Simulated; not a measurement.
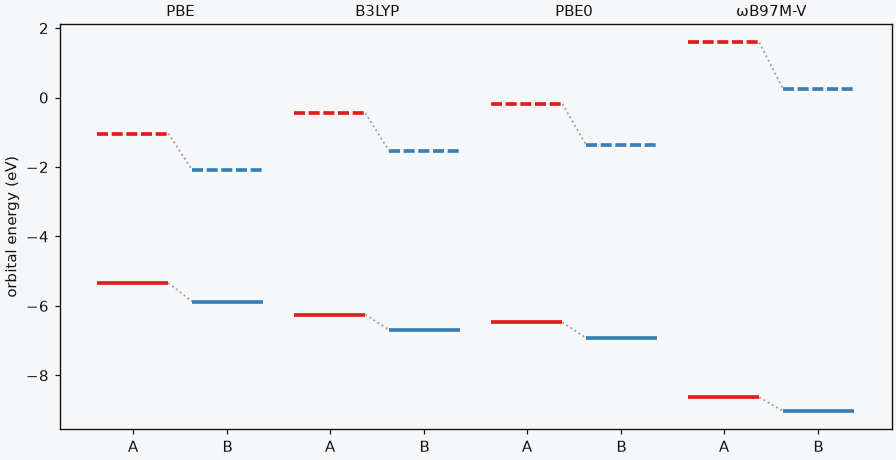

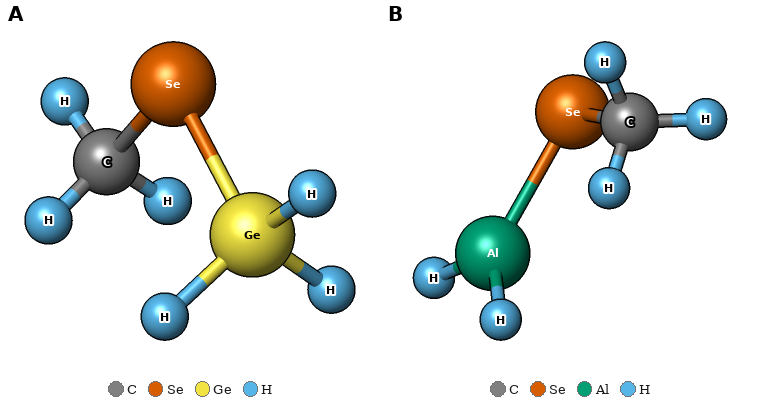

One change: A, CH₆GeSe (SMILES C[Se][GeH3]), becomes B, CH₅AlSe (SMILES C[Se][AlH2]). GeH₃ on Se is replaced by AlH₂. HOMO (solid) and LUMO (dashed) computed in def2-TZVPP at PBE0-D4/def2-TZVP geometries, both minima by their frequencies, gas phase. Empty levels above zero depend strongly on the basis.

### What does the change do to HOMO and LUMO?

PBE: the HOMO falls by 0.53 eV, the LUMO falls by 1.04 eV, and the separation goes from 4.30 to 3.79 eV. B3LYP: the HOMO falls by 0.44 eV, the LUMO falls by 1.09 eV, and the separation goes from 5.80 to 5.16 eV. PBE0: the HOMO falls by 0.45 eV, the LUMO falls by 1.17 eV, and the separation goes from 6.29 to 5.57 eV. ωB97M-V: the HOMO falls by 0.40 eV, the LUMO falls by 1.33 eV, and the separation goes from 10.22 to 9.28 eV.

### Do the functionals agree on the effect?

They agree on the direction for both levels; the HOMO shift lies between −0.53 and −0.40 eV and the LUMO shift between −1.33 and −1.04 eV, while the separations themselves differ by up to 5.9 eV between functionals.
